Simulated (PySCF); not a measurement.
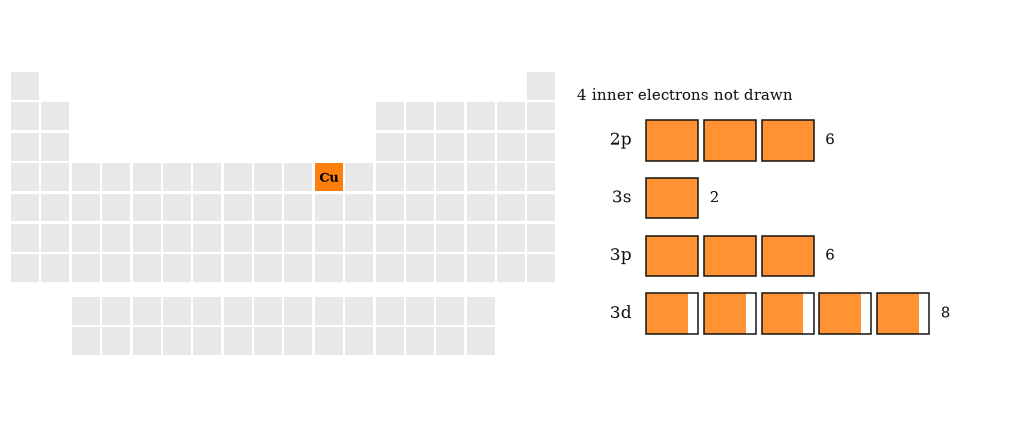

*Left, the place of copper in the periodic table; right, the outer shells of the nominal configuration: a box for each of the 2l + 1 orbitals, shaded by the share of the shell that is filled, with the electron count at the right.*

Run report: Cu³⁺, atomic calculation

Cu³⁺, configuration 1s2 2s2 2p6 3s2 3p6 3d8, multiplicity 3. Computed at this level: unrestricted revPBE, aug-cc-pVQZ-PP with ECP10, scalar-relativistic core potential (PySCF).

### The input
```python
from pyscf import gto, scf, dft, mp, cc
mol = gto.M(atom="Cu 0 0 0", charge=3, spin=2, symmetry="D2h",
            basis="aug-cc-pVQZ-PP",
            ecp="aug-cc-pVQZ-PP")
mf = dft.UKS(mol, xc="PBE_R,PBE")
mf.irrep_nelec = {'Ag': (3, 1), 'B1g': (1, 1), 'B2g': (1, 1), 'B3g': (1, 1), 'B1u': (1, 1), 'B2u': (1, 1), 'B3u': (1, 1)}
mf.kernel()
```

The script is an equivalent of what the driver set up; the driver started from orbitals of its own, so the log can be shorter than this script's would be, and it computed the properties (radii, ⟨L²⟩, response) afterwards. It held the occupations shell by shell, which the script's counts by irreducible representation don't always enforce.

### Output (extracts)
```
damping factor = 0
level_shift factor = 0
DIIS = <class 'pyscf.scf.diis.CDIIS'>
diis_start_cycle = 1
diis_space = 10
diis_damp = 0
SCF conv_tol = 1e-09
SCF conv_tol_grad = None
number electrons alpha = 9  beta = 7
XC functionals = PBE_R,PBE
    Y. Zhang and W. Yang.,  Phys. Rev. Lett. 80, 890 (1998)
    J. P. Perdew, K. Burke, and M. Ernzerhof.,  Phys. Rev. Lett. 77, 3865 (1996)
    J. P. Perdew, K. Burke, and M. Ernzerhof.,  Phys. Rev. Lett. 78, 1396 (1997)
cycle= 1 E= -194.943329915974  delta_E= -0.0139  |g|= 0.032  |ddm|= 0.167
cycle= 2 E= -194.943358372977  delta_E= -2.85e-05  |g|= 0.0393  |ddm|= 0.0374
cycle= 3 E= -194.943554091534  delta_E= -0.000196  |g|= 0.00206  |ddm|= 0.00986
cycle= 4 E= -194.943554487313  delta_E= -3.96e-07  |g|= 0.000198  |ddm|= 0.00138
cycle= 5 E= -194.943554493726  delta_E= -6.41e-09  |g|= 7.93e-06  |ddm|= 7.69e-05
cycle= 6 E= -194.943554493741  delta_E= -1.56e-11  |g|= 5.83e-08  |ddm|= 3.42e-06
converged SCF energy = -194.943554493741  <S^2> = 2.0006956  2S+1 = 3.0004637
```

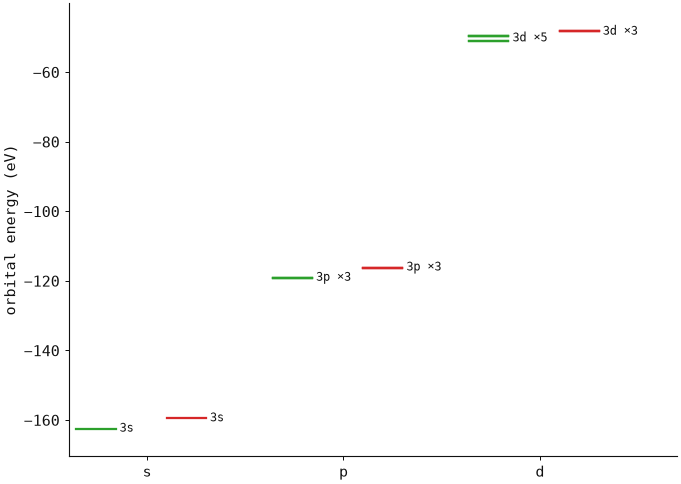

*Orbital energies of the mean field, from the top down to −162.5 eV, by angular momentum, α spin at the left of each column and β at the right; ×n counts the orbitals under one label.*

The highest filled orbital is 3d β at −48.2 eV, the lowest empty one d β at −45.7 eV.

### Results in brief

| quantity | value |
| --- | --- |
| outcome | converged |
| total energy (valence electrons, under a core potential) | −194.943554 hartree |
| ⟨S²⟩ | 2.001 |
| ⟨L²⟩ | 12.01 |
| SCF iterations | 6 |
| hardware | 1 CPU thread, shared host |
| CPU time | 6.2 s (integrals apart) |
